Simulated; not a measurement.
**BH3O3: nudged elastic band**

- system: BH3O3, SMILES OB(O)O
- method: HF/STO-3G, RHF

The geometry was optimised with HF/STO-3G. Figures and captions count atoms from 1; the log counts them from 0 in places.

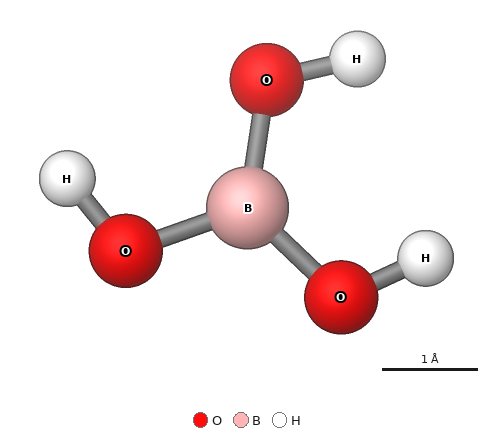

The input geometry (ball-and-stick view, seen on its broad side). Bond lengths as drawn: B–O 1.36 to 1.37 Å and H–O 0.98 Å.

Input:
```yaml
crystal:
  periodic: [false, false, false]
  atoms:
    - {symbol: O, position_ang: [-1.111451, 0.803578, 0.326088]}
    - {symbol: B, position_ang: [-0.013092, -0.006779, 0.238734]}
    - {symbol: O, position_ang: [0.496141, -0.466534, 1.415699]}
    - {symbol: O, position_ang: [0.603134, -0.384318, -0.928035]}
    - {symbol: H, position_ang: [-1.411217, 1.087934, -0.564851]}
    - {symbol: H, position_ang: [1.275638, -1.033009, 1.227761]}
    - {symbol: H, position_ang: [0.160746, -0.000971, -1.715396]}
basis:
  gaussian: {orbitals: STO-3G}
total_charge: 0
hamiltonian: {xc: hf}
neb:
  images: 5
  max_iterations: 60
  optimiser: lbfgs
  final_atoms:
    - {symbol: O, position_ang: [0.625686, -0.401558, -0.921432]}
    - {symbol: B, position_ang: [-0.007378, -0.010634, 0.231855]}
    - {symbol: O, position_ang: [0.483803, -0.457916, 1.421274]}
    - {symbol: O, position_ang: [-1.106050, 0.801702, 0.294237]}
    - {symbol: H, position_ang: [0.195325, -0.026656, -1.719445]}
    - {symbol: H, position_ang: [1.265572, -1.026972, 1.251340]}
    - {symbol: H, position_ang: [-1.392383, 1.076579, -0.604082]}
```

Run as:
```bash
dft run input.yaml --threads 1 --pin off --max-ram 2610MiB --events-out events.jsonl --progress --plain --runs-dir runs
```

What the program printed:
```
Functional definition: HF
  name "HF"
  exchange = exact_x
  correlation = 0
347 factors; integrals over basis functions are off by at most 2.7e-5 eV
mean field evaluation 1: about -6739.4594 eV, gradient 3.0e1 eV
mean field evaluation 2: about -6739.5436 eV, gradient 3.0e1 eV
mean field evaluation 4: about -6742.5304 eV, gradient 1.2e0 eV
mean field evaluation 8: about -6742.5344 eV, gradient 2.1e-5 eV
mean field -6742.53439099 eV, -247.7835686148 hartree, gradient 7.9e-5 eV, S^2 0.000000; 0 other end points of the search recorded, 0 dependent functions left out
the calculation of the forces begins
reference -6742.53439099 eV, -247.7835686148 hartree; 16, 16 occupied and 7, 7 virtual orbitals, 347 factors
349 factors; integrals over basis functions are off by at most 4.1e-5 eV
mean field evaluation 16: about -6742.5344 eV, gradient 4.4e-2 eV
mean field -6742.53440418 eV, -247.7835690995 hartree, gradient 7.9e-5 eV, S^2 0.000000; 0 other end points of the search recorded, 0 dependent functions left out
[... from here on the field's lines of each further geometry are left out, up to the last ...]
NEB iter   1: max|band force component| = 4.103e0 eV/Å  barrier→ = 0.9455 eV  barrier← = 0.9455 eV  Δτ_max = 0.0589 Å  (163 SCF iters)
NEB iter   2: max|band force component| = 2.137e0 eV/Å  barrier→ = 0.7076 eV  barrier← = 0.7076 eV  Δτ_max = 0.0907 Å  (122 SCF iters)
NEB iter   3: max|band force component| = 8.129e-1 eV/Å  barrier→ = 0.5309 eV  barrier← = 0.5309 eV  Δτ_max = 0.0359 Å  (134 SCF iters)
NEB iter   4: max|band force component| = 9.051e-1 eV/Å  barrier→ = 0.5193 eV  barrier← = 0.5193 eV  Δτ_max = 0.0144 Å  (115 SCF iters)
NEB iter   5: max|band force component| = 7.003e-1 eV/Å  barrier→ = 0.5090 eV  barrier← = 0.5090 eV  Δτ_max = 0.0049 Å  (119 SCF iters)
NEB iter   6: max|band force component| = 2.262e-1 eV/Å  barrier→ = 0.4987 eV  barrier← = 0.4987 eV  CI = image 3  Δτ_max = 0.0039 Å  (125 SCF iters)
NEB iter   7: max|band force component| = 1.875e-1 eV/Å  barrier→ = 0.4951 eV  barrier← = 0.4951 eV  CI = image 3  Δτ_max = 0.0185 Å  (122 SCF iters)
NEB iter   8: max|band force component| = 3.934e-1 eV/Å  barrier→ = 0.4851 eV  barrier← = 0.4851 eV  CI = image 3  Δτ_max = 0.0056 Å  (117 SCF iters)
NEB iter   9: max|band force component| = 2.496e-1 eV/Å  barrier→ = 0.4817 eV  barrier← = 0.4817 eV  CI = image 3  Δτ_max = 0.0114 Å  (124 SCF iters)
NEB iter  10: max|band force component| = 1.425e-1 eV/Å  barrier→ = 0.4773 eV  barrier← = 0.4773 eV  CI = image 3  Δτ_max = 0.0158 Å  (124 SCF iters)
NEB iter  11: max|band force component| = 3.681e-1 eV/Å  barrier→ = 0.4735 eV  barrier← = 0.4735 eV  CI = image 3  Δτ_max = 0.0054 Å  (119 SCF iters)
NEB iter  12: max|band force component| = 2.621e-1 eV/Å  barrier→ = 0.4711 eV  barrier← = 0.4711 eV  CI = image 3  Δτ_max = 0.0018 Å  (124 SCF iters)
NEB iter  13: max|band force component| = 1.408e-1 eV/Å  barrier→ = 0.4690 eV  barrier← = 0.4691 eV  CI = image 3  Δτ_max = 0.0034 Å  (124 SCF iters)
NEB iter  14: max|band force component| = 9.571e-2 eV/Å  barrier→ = 0.4674 eV  barrier← = 0.4674 eV  CI = image 3  Δτ_max = 0.0050 Å  (124 SCF iters)
NEB iter  15: max|band force component| = 1.762e-1 eV/Å  barrier→ = 0.4663 eV  barrier← = 0.4663 eV  CI = image 3  Δτ_max = 0.0025 Å  (122 SCF iters)
NEB iter  16: max|band force component| = 1.110e-1 eV/Å  barrier→ = 0.4655 eV  barrier← = 0.4655 eV  CI = image 3  Δτ_max = 0.0020 Å  (124 SCF iters)
NEB iter  17: max|band force component| = 1.007e-1 eV/Å  barrier→ = 0.4649 eV  barrier← = 0.4649 eV  CI = image 3  Δτ_max = 0.0179 Å  (125 SCF iters)
NEB iter  18: max|band force component| = 2.592e-1 eV/Å  barrier→ = 0.4619 eV  barrier← = 0.4619 eV  CI = image 3  Δτ_max = 0.0037 Å  (114 SCF iters)
NEB iter  19: max|band force component| = 1.927e-1 eV/Å  barrier→ = 0.4609 eV  barrier← = 0.4609 eV  CI = image 3  Δτ_max = 0.0014 Å  (125 SCF iters)
NEB iter  20: max|band force component| = 1.002e-1 eV/Å  barrier→ = 0.4603 eV  barrier← = 0.4603 eV  CI = image 3  Δτ_max = 0.0022 Å  (125 SCF iters)
NEB iter  21: max|band force component| = 3.954e-2 eV/Å  barrier→ = 0.4599 eV  barrier← = 0.4599 eV  CI = image 3  Δτ_max = 0.0162 Å  (124 SCF iters)
NEB iter  22: max|band force component| = 6.595e-2 eV/Å  barrier→ = 0.4585 eV  barrier← = 0.4585 eV  CI = image 3  Δτ_max = 0.0156 Å  (23 SCF iters)
the calculation of the forces begins
reference -6742.29808837 eV, -247.7748846538 hartree; 16, 16 occupied and 7, 7 virtual orbitals, 348 factors
these checks for a lower state are left out or cut short: stability, starts, cluster_reference, orbital_swaps, neighbouring_geometries, increment
348 factors; integrals over basis functions are off by at most 4.1e-5 eV
mean field evaluation 1056: about -6742.5015 eV, gradient 8.3e-7 eV
mean field -6742.50150785 eV, -247.7823601818 hartree, gradient 1.6e-6 eV, S^2 0.000000; 0 other end points of the search recorded, 0 dependent functions left out
the calculation of the forces begins
reference -6742.50150785 eV, -247.7823601818 hartree; 16, 16 occupied and 7, 7 virtual orbitals, 348 factors
NEB iter  23: max|band force component| = 3.769e-2 eV/Å  barrier→ = 0.4584 eV  barrier← = 0.4585 eV  CI = image 3  Δτ_max = 0.0000 Å  (791 SCF iters)
```

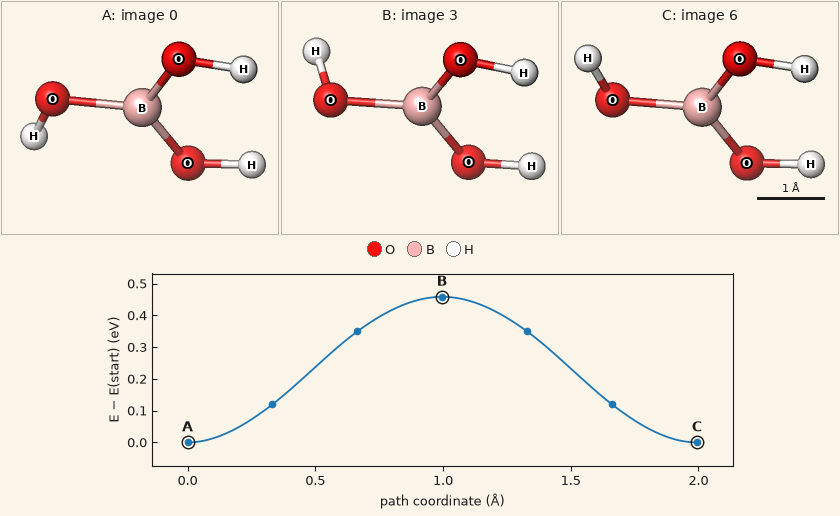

Images of the last band (counted from 0; ball-and-stick, seen at a tilt) above the energy along the path; the line is a cubic interpolation that uses the forces. The highest image is number 3, 0.458 eV above the start and 0.458 eV above the end (the climbing image); start and end have the same energy. The path is 1.99 Å long. The band converged in 23 iterations.

```
Total energy: -6742.07594507 eV, -247.7667210382 hartree
Atom 0 at    -1.221308     0.269321     0.301564 Å, force     0.003395    -0.004149     0.004957 eV/Å
Atom 1 at     0.120471     0.051251     0.180005 Å, force    -0.004195     0.006617    -0.007127 eV/Å
Atom 2 at     0.850947    -0.204115     1.329021 Å, force     0.003556     0.001523     0.005315 eV/Å
Atom 3 at     0.789619     0.136018    -1.006483 Å, force     0.002769    -0.004110     0.005359 eV/Å
Atom 4 at    -1.633811     0.519577    -0.554057 Å, force    -0.002431     0.001724    -0.004215 eV/Å
Atom 5 at     0.895441    -1.170275     1.495891 Å, force    -0.000386    -0.003344    -0.000254 eV/Å
Atom 6 at     0.198538     0.398124    -1.745942 Å, force    -0.002707     0.001740    -0.004035 eV/Å
Dipole moment:    -0.311379    -0.133618    -0.465079 e Å
this run last wrote the band of iteration 23 to runs//neb_band.json; this run last wrote the band within `neb.f_tol` of iteration 21 to runs//neb_band_at_f_tol.json
```

The last band as extended XYZ (Å, eV, eV/Å):
```
7
Properties=species:S:1:pos:R:3:forces:R:3 image=0 energy=-6742.53439
O    -1.1115    0.8036    0.3261   -0.0037   0.0027   0.0035
B    -0.0131   -0.0068    0.2387    0.0016  -0.0012  -0.0027
O     0.4961   -0.4665    1.4157   -0.0001  -0.0002   0.0028
O     0.6031   -0.3843   -0.9280    0.0026  -0.0016  -0.0011
H    -1.4112    1.0879   -0.5649   -0.0007   0.0006  -0.0012
H     1.2756   -1.0330    1.2278    0.0004  -0.0002  -0.0005
H     0.1607   -0.0010   -1.7154   -0.0001   0.0000  -0.0009
7
Properties=species:S:1:pos:R:3:forces:R:3 image=1 energy=-6742.41452
O    -1.1665    0.6568    0.3123   -0.0416   0.1190  -0.0086
B     0.0422    0.0260    0.2198   -0.1005  -0.0238   0.0357
O     0.5911   -0.3413    1.4153   -0.3026  -0.1717   0.0887
O     0.6939   -0.2271   -0.9615   -0.0282  -0.1193   0.1056
H    -1.5209    0.8849   -0.5738    0.0266   0.1114  -0.0553
H     1.1720   -1.1227    1.3157    0.3936   0.1479  -0.2187
H     0.1881    0.1234   -1.7278    0.0528  -0.0635   0.0526
7
Properties=species:S:1:pos:R:3:forces:R:3 image=2 energy=-6742.18484
O    -1.2082    0.4637    0.3074   -0.0511   0.1104  -0.0324
B     0.0845    0.0424    0.1988   -0.0749   0.0083   0.0290
O     0.7211   -0.2395    1.3869   -0.2910  -0.0101   0.1658
O     0.7538   -0.0519   -0.9921   -0.0180  -0.1264   0.1055
H    -1.5945    0.6955   -0.5644   -0.0030   0.0975  -0.0607
H     1.0469   -1.1621    1.4059    0.4048  -0.0163  -0.2354
H     0.1963    0.2518   -1.7425    0.0332  -0.0634   0.0282
7
Properties=species:S:1:pos:R:3:forces:R:3 image=3 energy=-6742.07594
O    -1.2213    0.2693    0.3016    0.0034  -0.0041   0.0050
B     0.1205    0.0513    0.1800   -0.0042   0.0066  -0.0071
O     0.8509   -0.2041    1.3290    0.0036   0.0015   0.0053
O     0.7896    0.1360   -1.0065    0.0028  -0.0041   0.0054
H    -1.6338    0.5196   -0.5541   -0.0024   0.0017  -0.0042
H     0.8954   -1.1703    1.4959   -0.0004  -0.0033  -0.0003
H     0.1985    0.3981   -1.7459   -0.0027   0.0017  -0.0040
7
Properties=species:S:1:pos:R:3:forces:R:3 image=4 energy=-6742.18480
O    -1.2113    0.0784    0.2861    0.0916  -0.1337   0.0342
B     0.1512    0.0380    0.1555    0.0573  -0.0005  -0.0570
O     0.9525   -0.2548    1.2364    0.2668  -0.0471  -0.1971
O     0.8077    0.3300   -1.0039    0.0012   0.1069  -0.0664
H    -1.6434    0.3737   -0.5458    0.0065  -0.0616   0.0456
H     0.7535   -1.1426    1.5968   -0.3783   0.0356   0.2740
H     0.1897    0.5773   -1.7250   -0.0451   0.1003  -0.0333
7
Properties=species:S:1:pos:R:3:forces:R:3 image=5 energy=-6742.41444
O    -1.1756   -0.1032    0.2546    0.0965  -0.1276   0.0245
B     0.1857    0.0164    0.1264    0.0706  -0.0352  -0.0756
O     1.0211   -0.3698    1.1357    0.1863  -0.2041  -0.2294
O     0.8134    0.5255   -0.9756    0.0199   0.1150  -0.0486
H    -1.6386    0.2445   -0.5396    0.0208  -0.0613   0.0734
H     0.6248   -1.0865    1.6717   -0.3434   0.1968   0.2608
H     0.1692    0.7729   -1.6732   -0.0507   0.1165  -0.0050
7
Properties=species:S:1:pos:R:3:forces:R:3 image=6 energy=-6742.53440
O    -0.8935    0.6353    0.4137   -0.0003   0.0000   0.0019
B     0.1830   -0.1404    0.0628   -0.0002   0.0003   0.0018
O     0.8976   -0.7400    1.0557    0.0007  -0.0011   0.0007
O     0.6094   -0.3687   -1.2166    0.0014  -0.0009  -0.0015
H    -1.3380    1.0200   -0.3718   -0.0009   0.0006  -0.0008
H     0.5008   -0.5053    1.9225   -0.0004   0.0008  -0.0012
H     0.0405    0.0990   -1.8663   -0.0003   0.0003  -0.0009
```

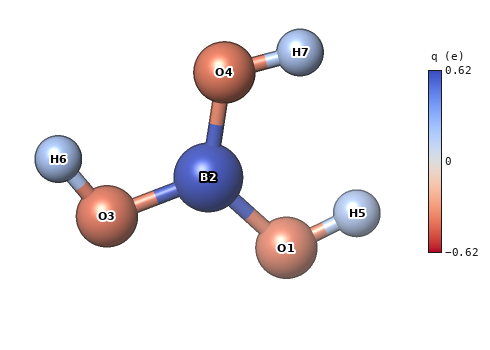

Mulliken charges, as the colour of each atom (ball-and-stick view, seen at a tilt; atoms are numbered from 1 in the order of the input). By element: O −0.39 to −0.38, B +0.59 and H +0.18 to +0.19 e.

Results in brief:

```json
{"quantity": "outcome", "value": "converged"}
{"quantity": "barrier, forward", "value": "0.458 eV"}
{"quantity": "barrier, backward", "value": "0.459 eV"}
{"quantity": "dipole moment (one image of the band)", "value": "2.76 D"}
{"quantity": "hardware", "value": "1 thread of Arm Neoverse V1, 24 GiB of memory available, shared host"}
{"quantity": "wall time", "value": "34 s"}
{"quantity": "peak memory", "value": "0.087 GiB"}
```
